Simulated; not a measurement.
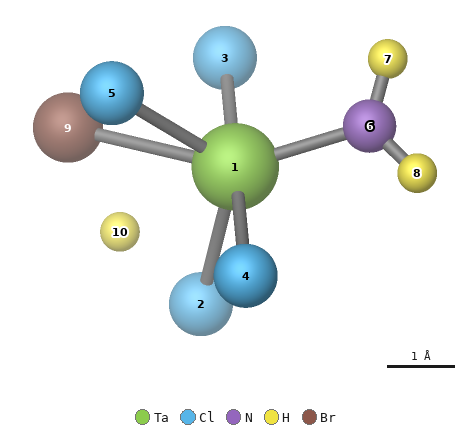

**Figure 1.** The structure as given in the input (ball-and-stick view, seen at a tilt; atoms are numbered from 1 in the order of the input). Sticks mark near contacts. Bond lengths as drawn: Br–Ta 2.95 Å, Cl–Ta 2.47 to 2.82 Å, H–N 1.06 Å and N–Ta 2.16 Å.

## Geometry relaxation, with input and output: TaNH$_{3}$BrCl$_{4}$

- system: TaNH$_{3}$BrCl$_{4}$
- method: RKS PBE/def2-SVP

The input holds or restrains some coordinates. It belongs to a series of runs on one base structure; here: pulled along the bonds that form and break, towards end B. Figures and captions count atoms from 1; the log counts them from 0 in places.

### Input
```yaml
crystal:
  periodic: [false, false, false]
  atoms:
    - { symbol: Ta, position_ang: [0.0, 0.0, 0.0] }
    - { symbol: Cl, position_ang: [2.82, 0.0, 0.0] }
    - { symbol: Cl, position_ang: [0.0, 0.0, 2.47] }
    - { symbol: Cl, position_ang: [0.0, 0.0, -2.47] }
    - { symbol: Cl, position_ang: [-1.235, 2.139, 0.0] }
    - { symbol: "N", position_ang: [-1.08, -1.8706, 0.0] }
    - { symbol: H, position_ang: [-1.8056, -2.0636, 0.7482] }
    - { symbol: H, position_ang: [-0.8844, -2.5955, -0.7482] }
    - { symbol: Br, position_ang: [0.9302, 2.3057, 1.5878] }
    - { symbol: H, position_ang: [2.3056, 1.29, 0.8884] }
basis:
  gaussian: { orbitals: def2-SVP }
hamiltonian:
  xc: pbe
relax:
  f_tol: 0.15
  max_steps: 25
  restrain:
    - { distance: [0, 8], at: 2.65, k: 30.0 }
    - { distance: [9, 1], at: 1.37, k: 30.0 }
    - { distance: [0, 1], at: 3.67, k: 30.0 }
    - { distance: [9, 8], at: 2.75, k: 30.0 }
```

Run as:
```bash
dft run input.yaml --threads 4 --pin off --max-ram 5120MiB --backend cpu --events-out ev --progress --plain --runs-dir out
```

### Output
```
The last accepted step is kept in [file] (removed where the run ends without a failure and the disk answers)
Engine: dft, aarch64-unknown-linux-gnu
Functional definition: PBE
  parameter kappa = 0.804
  parameter beta = 0.06672455060314922
  exchange = pbe_x(kappa = kappa, mu = beta*pi^2/3)
  correlation = pbe_c(beta = beta)
1775 factors; their error is unknown
mean field evaluation 1: about -123161.5172 eV, gradient 7.2e1 eV
mean field evaluation 2: about -122887.0614 eV, gradient 2.8e2 eV
mean field evaluation 4: about -123096.5868 eV, gradient 1.6e2 eV
mean field evaluation 8: about -123174.1836 eV, gradient 4.7e0 eV
mean field evaluation 16: about -123174.1280 eV, gradient 7.9e-3 eV
mean field evaluation 32: about -123118.9734 eV, gradient 1.1e2 eV
mean field -123174.12797730 eV, -4526.5657127431 hartree, gradient 2.8e-5 eV, S^2 0.000000; 4 other end points of the search recorded, 0 dependent functions left out
the calculation of the forces begins
reference -123174.12803929 eV, -4526.5657150212 hartree; 63, 63 occupied and 102, 102 virtual orbitals, 1775 factors
relax step   1: F+E_penalty+E_count = -123174.12797730 eV  Δ(F+E_penalty+E_count) = +0.000e0 eV  max|allowed force component| = 4.213e0 eV/Å  E_restraint = 25.57507700 eV  max|allowed force component, restraints' pulls added| = 2.371e1 eV/Å  Δτ_max = 0.0000 Å  (147 SCF iters, accepted)
  distance Ta 0 - Br 8 = 2.9500 Å
  distance H 9 - Cl 1 = 1.6486 Å
  distance Ta 0 - Cl 1 = 2.8200 Å
  distance H 9 - Br 8 = 1.8473 Å
these checks for a lower state are left out or cut short: starts, cluster_reference, orbital_swaps, neighbouring_geometries, increment
1775 factors; their error is unknown
mean field evaluation 64: about -123173.9512 eV, gradient 1.5e-5 eV
mean field -123173.95120104 eV, -4526.5592163353 hartree, gradient 1.8e-5 eV, S^2 0.000000; 0 other end points of the search recorded, 0 dependent functions left out
[... from here on the field's lines of each further geometry are left out, up to the last ...]
relax step   2: F+E_penalty+E_count = -123173.95120104 eV  Δ(F+E_penalty+E_count) = +1.768e-1 eV  max|allowed force component| = 3.794e0 eV/Å  E_restraint = 10.94748307 eV  max|allowed force component, restraints' pulls added| = 1.475e1 eV/Å  Δτ_max = 0.1974 Å  (50 SCF iters, accepted)
relax step   3: F+E_penalty+E_count = -123174.00509944 eV  Δ(F+E_penalty+E_count) = -5.390e-2 eV  max|allowed force component| = 3.259e0 eV/Å  E_restraint = 3.14520654 eV  max|allowed force component, restraints' pulls added| = 7.726e0 eV/Å  Δτ_max = 0.1949 Å  (51 SCF iters, accepted)
relax step   4: F+E_penalty+E_count = -123175.04125059 eV  Δ(F+E_penalty+E_count) = -1.036e0 eV  max|allowed force component| = 2.990e0 eV/Å  E_restraint = 0.43922770 eV  max|allowed force component, restraints' pulls added| = 2.990e0 eV/Å  Δτ_max = 0.1951 Å  (47 SCF iters, accepted)
relax step   5: F+E_penalty+E_count = -123176.06453421 eV  Δ(F+E_penalty+E_count) = -1.023e0 eV  max|allowed force component| = 1.923e0 eV/Å  E_restraint = 0.08385664 eV  max|allowed force component, restraints' pulls added| = 1.923e0 eV/Å  Δτ_max = 0.1950 Å  (45 SCF iters, accepted)
relax step   6: F+E_penalty+E_count = -123176.84677507 eV  Δ(F+E_penalty+E_count) = -7.822e-1 eV  max|allowed force component| = 1.073e0 eV/Å  E_restraint = 0.02544005 eV  max|allowed force component, restraints' pulls added| = 1.073e0 eV/Å  Δτ_max = 0.1948 Å  (39 SCF iters, accepted)
relax step   7: F+E_penalty+E_count = -123177.36070337 eV  Δ(F+E_penalty+E_count) = -5.139e-1 eV  max|allowed force component| = 6.623e-1 eV/Å  E_restraint = 0.01682292 eV  max|allowed force component, restraints' pulls added| = 6.623e-1 eV/Å  Δτ_max = 0.1949 Å  (37 SCF iters, accepted)
relax step   8: F+E_penalty+E_count = -123177.69720727 eV  Δ(F+E_penalty+E_count) = -3.365e-1 eV  max|allowed force component| = 7.296e-1 eV/Å  E_restraint = 0.01347399 eV  max|allowed force component, restraints' pulls added| = 4.756e-1 eV/Å  Δτ_max = 0.1964 Å  (37 SCF iters, accepted)
relax step   9: F+E_penalty+E_count = -123177.92921224 eV  Δ(F+E_penalty+E_count) = -2.320e-1 eV  max|allowed force component| = 8.154e-1 eV/Å  E_restraint = 0.01390366 eV  max|allowed force component, restraints' pulls added| = 4.289e-1 eV/Å  Δτ_max = 0.2000 Å  (37 SCF iters, accepted)
relax step  10: F+E_penalty+E_count = -123178.09025150 eV  Δ(F+E_penalty+E_count) = -1.610e-1 eV  max|allowed force component| = 8.628e-1 eV/Å  E_restraint = 0.01500507 eV  max|allowed force component, restraints' pulls added| = 1.870e-1 eV/Å  Δτ_max = 0.1996 Å  (37 SCF iters, accepted)
relax step  11: F+E_penalty+E_count = -123178.17820133 eV  Δ(F+E_penalty+E_count) = -8.795e-2 eV  max|allowed force component| = 8.962e-1 eV/Å  E_restraint = 0.01659828 eV  max|allowed force component, restraints' pulls added| = 1.183e-1 eV/Å  Δτ_max = 0.1995 Å  (36 SCF iters, accepted)
relax step  12: F+E_penalty+E_count = -123178.19400216 eV  Δ(F+E_penalty+E_count) = -1.580e-2 eV  max|allowed force component| = 1.212e0 eV/Å  E_restraint = 0.00861218 eV  max|allowed force component, restraints' pulls added| = 7.917e-1 eV/Å  Δτ_max = 0.1955 Å  (37 SCF iters, accepted)
the calculation of the forces begins
reference -123178.23577441 eV, -4526.7166715025 hartree; 63, 63 occupied and 102, 102 virtual orbitals, 1775 factors
relax step  13: F+E_penalty+E_count = -123178.23571135 eV  Δ(F+E_penalty+E_count) = -4.171e-2 eV  max|allowed force component| = 8.967e-1 eV/Å  E_restraint = 0.02229609 eV  max|allowed force component, restraints' pulls added| = 5.463e-2 eV/Å  Δτ_max = 0.1416 Å  (37 SCF iters, accepted)
  distance Ta 0 - Br 8 = 2.6270 Å
  distance H 9 - Cl 1 = 1.3395 Å
  distance Ta 0 - Cl 1 = 3.6681 Å
  distance H 9 - Br 8 = 2.7455 Å
1775 factors; their error is unknown
mean field evaluation 160: about -123032.4380 eV, gradient 2.1e2 eV
```

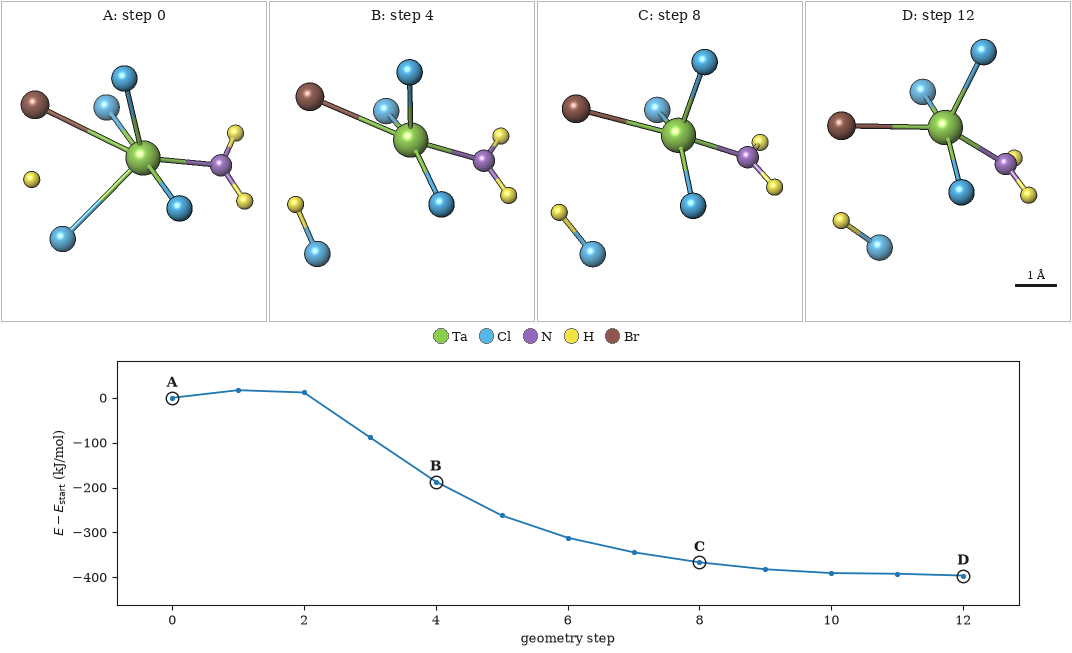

**Figure 2.** Frames of the restrained relaxation (ball-and-stick view, seen at a tilt) above the curves, on which the letters mark them (the first geometry is step 0 here and step 1 in the log).

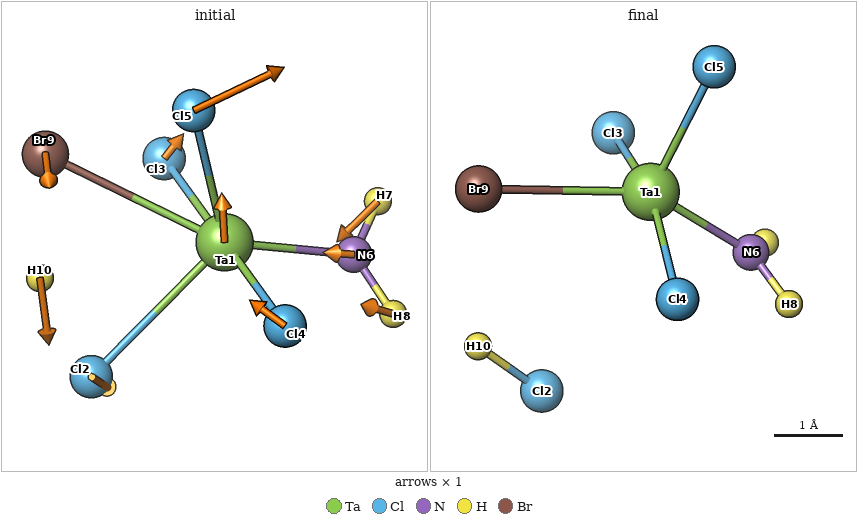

**Figure 3.** Before (left) and after (right) the restrained relaxation, at one scale (ball-and-stick view, seen at a tilt). The orange arrows give the displacements, at true length. Cl5 moves most after the best rigid fit: 1.53 Å. Largest moves by element: Cl 1.53 Å, H 1.09 Å, Br 0.98 Å, Ta 0.77 Å, N 0.53 Å. Distances before and after: Ta1–Cl2 2.820 → 3.668 Å, Ta1–Br9 2.950 → 2.627 Å, Cl2–H10 1.649 → 1.339 Å, Ta1–Cl5 2.470 → 2.287 Å. Bonds break: Ta1–Cl2 (2.82 → 3.67 Å). Among the angles that change: Cl5–Ta1–Br9 58.7° → 106.1°, Cl4–Ta1–Br9 122.6° → 89.7°, Cl3–Ta1–Br9 57.4° → 89.5°. After 12 geometry steps the energy has fallen by 396.3 kJ/mol. Largest force component: 4.2 eV/Å at the start, 0.9 eV/Å at the end. (Atoms are counted from 1 in the order of the input.)

```
mean field -123178.23571135 eV, -4526.7166691853 hartree, gradient 1.4e-5 eV, S^2 0.000000; 1 other end points of the search recorded, 0 dependent functions left out
the calculation of the forces begins
reference -123178.23577441 eV, -4526.7166715025 hartree; 63, 63 occupied and 102, 102 virtual orbitals, 1775 factors
Total energy: -123178.23577441 eV, -4526.7166715025 hartree
Atom 0 at    -0.533916     0.508263     0.256809 Å, force     0.424634     0.524681     0.157668 eV/Å
Atom 1 at     2.884920    -0.806356     0.452368 Å, force     0.010884     0.896671     0.109305 eV/Å
Atom 2 at    -0.454268    -0.047468     2.529015 Å, force    -0.001417     0.013931    -0.028177 eV/Å
Atom 3 at     0.067085     0.553365    -2.001492 Å, force     0.000131     0.017059    -0.005687 eV/Å
Atom 4 at    -2.636519     1.399974     0.134856 Å, force     0.018759     0.000221    -0.000060 eV/Å
Atom 5 at    -0.775351    -1.433433    -0.027871 Å, force    -0.004101    -0.017476    -0.013985 eV/Å
Atom 6 at    -0.869544    -2.115017     0.733175 Å, force     0.017418    -0.008149     0.002420 eV/Å
Atom 7 at    -0.680278    -1.898352    -0.938117 Å, force     0.018426     0.009357     0.019604 eV/Å
Atom 8 at     1.087009     2.523795     0.716484 Å, force    -0.348185    -0.616836    -0.132759 eV/Å
Atom 9 at     2.961660     0.520228     0.620973 Å, force    -0.136549    -0.819459    -0.108327 eV/Å
Dipole moment:    -0.105270    -0.538113    -0.092069 e Å
```

### Trajectory as extended XYZ (Å, eV, eV/Å), 11 of the 13 frames kept, from step=1 to step=13
```
10
Properties=species:S:1:pos:R:3:forces:R:3 step=1 energy=-123174.12798
Ta    0.0000    0.0000    0.0000   -1.0472   0.2523   0.4005
Cl    2.8200    0.0000    0.0000   -1.7836   0.3335   0.2706
Cl    0.0000    0.0000    2.4700   -1.3455  -3.2593  -0.6503
Cl    0.0000    0.0000   -2.4700    0.3090  -0.1404   1.7461
Cl   -1.2350    2.1390    0.0000   -1.4331  -2.2438  -1.4969
N    -1.0800   -1.8706    0.0000    1.2806   2.3481   0.1397
H    -1.8056   -2.0636    0.7482    1.0590  -0.2305  -0.9863
H    -0.8844   -2.5955   -0.7482   -0.7276   0.7950   0.9823
Br    0.9302    2.3057    1.5878    4.2131   1.8576  -0.7532
H     2.3056    1.2900    0.8884   -0.5248   0.2875   0.3474
10
Properties=species:S:1:pos:R:3:forces:R:3 step=2 energy=-123173.95120
Ta   -0.1527    0.0693    0.0478   -0.1545  -0.2914  -0.4111
Cl    2.9744    0.0213    0.0152   -1.6175   1.0397   0.7917
Cl   -0.0164   -0.0354    2.4663   -1.2127  -2.9838  -0.4771
Cl    0.0025   -0.0011   -2.4480    0.2940  -0.0618   1.9402
Cl   -1.2586    2.1224   -0.0174   -2.1580  -1.6408  -1.5357
N    -1.0704   -1.8498    0.0019    0.5914   1.9335   0.2625
H    -1.7948   -2.0650    0.7395    0.9589  -0.2702  -0.8158
H    -0.8901   -2.5848   -0.7389   -0.6255   0.8958   0.8774
Br    0.8120    2.3539    1.5997    3.7941   1.9579  -0.2586
H     2.4450    1.1741    0.8102    0.1298  -0.5788  -0.3735
10
Properties=species:S:1:pos:R:3:forces:R:3 step=3 energy=-123174.00510
Ta   -0.2677    0.1501    0.0957    0.8130  -1.5682  -0.9711
Cl    3.1132    0.0318    0.0244   -0.9292   0.5069   0.4275
Cl   -0.0366   -0.0862    2.4608   -0.9850  -2.7041  -0.1173
Cl    0.0080   -0.0006   -2.4091    0.2720   0.0413   2.0730
Cl   -1.3120    2.1049   -0.0463   -3.1380  -0.2645  -1.6867
N    -1.0666   -1.8182    0.0057    0.2142   1.6292   0.2110
H    -1.7809   -2.0701    0.7308    0.7833  -0.2430  -0.5333
H    -0.8989   -2.5652   -0.7249   -0.4942   1.0261   0.7605
Br    0.6981    2.3900    1.5969    3.2593   1.8295   0.0165
H     2.5941    1.0685    0.7423    0.2046  -0.2532  -0.1801
10
Properties=species:S:1:pos:R:3:forces:R:3 step=5 energy=-123176.06453
Ta   -0.3127    0.2728    0.1641    0.3516  -0.4873  -0.3737
Cl    3.3159   -0.0305   -0.0059   -0.5246   0.3464   0.3190
Cl   -0.1128   -0.3208    2.4525   -0.4425  -1.1488  -0.0665
Cl    0.0600    0.0109   -2.1953    0.5115   0.0730   1.1610
Cl   -1.6594    2.0618   -0.2139   -1.9233  -0.6364  -0.7421
N    -1.0851   -1.6704    0.0144   -0.1544   0.9701   0.1687
H    -1.7065   -2.0674    0.7466    0.6017   0.1311   0.0204
H    -0.9209   -2.4265   -0.6907   -0.1923   0.9206   0.1370
Br    0.6544    2.3934    1.5036    1.6160   0.0442  -0.4631
H     2.8180    0.9816    0.7007    0.1563  -0.2129  -0.1607
10
Properties=species:S:1:pos:R:3:forces:R:3 step=6 energy=-123176.84677
Ta   -0.3174    0.2955    0.1767   -0.0471   0.0657  -0.0236
Cl    3.3232   -0.0704   -0.0223   -0.5060   0.5698   0.4891
Cl   -0.1565   -0.4086    2.4429   -0.2596  -0.5447  -0.0230
Cl    0.1416    0.0178   -2.1110    0.5510   0.0775   0.5912
Cl   -1.8286    1.9725   -0.2510   -1.0725  -0.7752  -0.2170
N    -1.1023   -1.5928    0.0208   -0.2035   0.3432   0.1172
H    -1.6478   -2.0492    0.7761    0.4904   0.2477   0.0444
H    -0.9450   -2.3279   -0.6991   -0.1670   0.7456  -0.0544
Br    0.6925    2.3957    1.4437    1.0140  -0.2584  -0.5807
H     2.8912    0.9723    0.6995    0.2003  -0.4712  -0.3431
10
Properties=species:S:1:pos:R:3:forces:R:3 step=7 energy=-123177.36070
Ta   -0.3380    0.3073    0.1878   -0.0461   0.4868   0.2055
Cl    3.3020   -0.1098   -0.0250   -0.3733   0.6429   0.5617
Cl   -0.1888   -0.4476    2.4434   -0.1387  -0.1985  -0.0309
Cl    0.2500    0.0342   -2.0463    0.4404   0.1089   0.3212
Cl   -1.9845    1.8556   -0.2456   -0.5781  -0.6623   0.0092
N    -1.1236   -1.5376    0.0207   -0.2255  -0.2007   0.1444
H    -1.5833   -2.0377    0.8051    0.3784   0.2711  -0.0874
H    -0.9931   -2.2340   -0.7354   -0.1772   0.5502  -0.0993
Br    0.7420    2.4100    1.3670    0.5813  -0.4104  -0.6009
H     2.9680    0.9648    0.7044    0.1388  -0.5879  -0.4235
10
Properties=species:S:1:pos:R:3:forces:R:3 step=8 energy=-123177.69721
Ta   -0.3595    0.3187    0.2047    0.0650   0.6395   0.2941
Cl    3.2762   -0.1564   -0.0069   -0.2298   0.7296   0.6295
Cl   -0.2077   -0.4524    2.4519   -0.0622   0.0091  -0.0481
Cl    0.3610    0.0724   -1.9848    0.2499   0.1269   0.2136
Cl   -2.1274    1.7244   -0.2153   -0.2854  -0.4486   0.0905
N    -1.1282   -1.5099    0.0240   -0.1849  -0.4756  -0.0466
H    -1.5310   -2.0387    0.8187    0.2816   0.1849  -0.1712
H    -1.0640   -2.1480   -0.7907   -0.1627   0.4545   0.0786
Br    0.7963    2.4380    1.2685    0.2524  -0.5040  -0.5504
H     3.0353    0.9567    0.7061    0.0760  -0.7162  -0.4900
10
Properties=species:S:1:pos:R:3:forces:R:3 step=9 energy=-123177.92921
Ta   -0.3922    0.3430    0.2164    0.1608   0.7639   0.3002
Cl    3.2245   -0.2952    0.1221   -0.1791   0.8154   0.5243
Cl   -0.1831   -0.3872    2.4538   -0.0600   0.0205  -0.0206
Cl    0.3830    0.1777   -1.9576    0.1535   0.1000   0.1040
Cl   -2.2655    1.6266   -0.1087   -0.1645  -0.3240   0.0807
N    -1.0882   -1.5047    0.0068   -0.1345  -0.4289  -0.1102
H    -1.4379   -2.0725    0.7958    0.1953   0.0985  -0.1450
H    -1.0719   -2.0844   -0.8502   -0.1032   0.3034   0.1322
Br    0.8415    2.5003    1.0912    0.1042  -0.5421  -0.4413
H     3.0408    0.9014    0.7066    0.0274  -0.8067  -0.4244
10
Properties=species:S:1:pos:R:3:forces:R:3 step=11 energy=-123178.17820
Ta   -0.4723    0.4407    0.2497    0.2803   0.4335   0.1219
Cl    3.0488   -0.5927    0.3213   -0.1098   0.8962   0.3144
Cl   -0.3060   -0.1849    2.4975   -0.0132   0.0251   0.0074
Cl    0.2630    0.4021   -1.9587    0.0111   0.0322   0.0270
Cl   -2.5021    1.4777    0.0828   -0.0161  -0.0656   0.0294
N    -0.9357   -1.4775   -0.0274    0.0450  -0.0651   0.0439
H    -1.1369   -2.1355    0.7402    0.0744   0.1131  -0.1067
H    -0.8953   -1.9814   -0.9239   -0.0008   0.1047   0.0451
Br    0.9864    2.5609    0.7975   -0.2119  -0.6239  -0.1979
H     3.0009    0.6955    0.6970   -0.0590  -0.8502  -0.2846
10
Properties=species:S:1:pos:R:3:forces:R:3 step=12 energy=-123178.19400
Ta   -0.5178    0.4840    0.2608    0.5523   0.2647   0.0629
Cl    2.9484   -0.7260    0.4232   -0.0294   1.2116   0.2187
Cl   -0.3676   -0.1017    2.5159   -0.0185   0.0235  -0.0040
Cl    0.1853    0.4837   -1.9663   -0.0613   0.0339   0.0032
Cl   -2.5900    1.4406    0.1399   -0.0047  -0.0531  -0.0159
N    -0.8196   -1.4636   -0.0336   -0.2061   0.0374   0.1430
H    -0.9958   -2.1469    0.7194    0.1091   0.1794  -0.1289
H    -0.8054   -1.9320   -0.9486    0.0935   0.0753   0.0403
Br    1.0382    2.5580    0.7173   -0.3185  -0.6348  -0.1105
H     2.9753    0.6090    0.6482   -0.1164  -1.1379  -0.2089
10
Properties=species:S:1:pos:R:3:forces:R:3 step=13 energy=-123178.23571
Ta   -0.5339    0.5083    0.2568    0.4246   0.5247   0.1577
Cl    2.8849   -0.8064    0.4524    0.0109   0.8967   0.1093
Cl   -0.4543   -0.0475    2.5290   -0.0014   0.0139  -0.0282
Cl    0.0671    0.5534   -2.0015    0.0001   0.0171  -0.0057
Cl   -2.6365    1.4000    0.1349    0.0188   0.0002  -0.0001
N    -0.7754   -1.4334   -0.0279   -0.0041  -0.0175  -0.0140
H    -0.8695   -2.1150    0.7332    0.0174  -0.0081   0.0024
H    -0.6803   -1.8984   -0.9381    0.0184   0.0094   0.0196
Br    1.0870    2.5238    0.7165   -0.3482  -0.6168  -0.1328
H     2.9617    0.5202    0.6210   -0.1365  -0.8195  -0.1083
```

### Summary

| quantity | value |
| --- | --- |
| outcome | converged under the restraints of the input |
| total energy | −123178.2358 eV |
| mean-field energy | −123178.2358 eV |
| largest force (length of the vector) at the end, held atoms and coordinates included | 0.903 eV/Å |
| hardware | 4 threads of Arm Neoverse V2, 24 GiB of memory available, shared host |
| wall time | 45 s (CPU time 2.8 min) |
| peak memory | 0.31 GiB |
